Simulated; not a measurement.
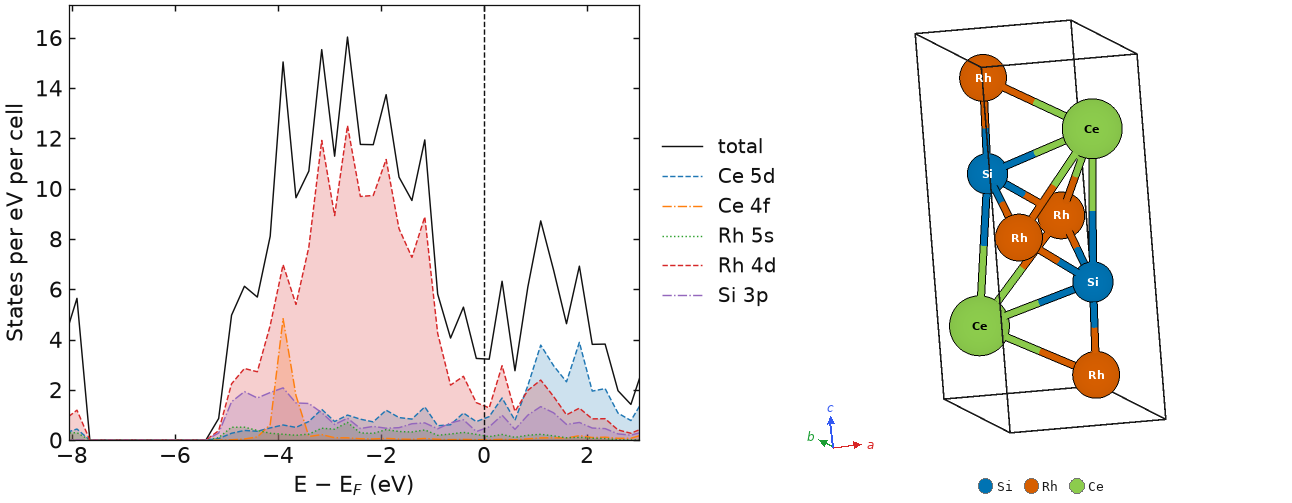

Write a caption that states what the plot shows.

Density of states of CeSiRh2, space group P1, 8 atoms in the cell, a distorted cell, beside the structure. Level of theory: DFT with PBE, PAW plane waves, Ueff = 7.41 eV on Ce f; Ueff = 0.84 eV on Rh d, spin-polarised, 4×2×4 k mesh, Fermi-Dirac smearing of 0.1 eV. Energies are counted from the Fermi level. The partial curves are projected on Löwdin-orthogonalised atomic shells.

It is a metal. The density of states at the Fermi level is about 3.2 per eV and cell (mean within 0.25 eV), or 0.4 per atom. By projected weight, the states within 0.3 eV of the Fermi level are Rh 4d (45 %), Ce 5d (25 %) and Si 3p (15 %). Over the range shown, the centre of the Rh 4d weight lies 2.2 eV below the Fermi level, and about 85 % of the shell is filled.

The run may have settled in a state above the lowest, so this need not be the ground state. The cell is at −6 GPa in this functional.

Time and hardware: the run behind this (8 atoms in its input) needed 14 min (wall time) on one thread (processor not recorded). The program was a development build.
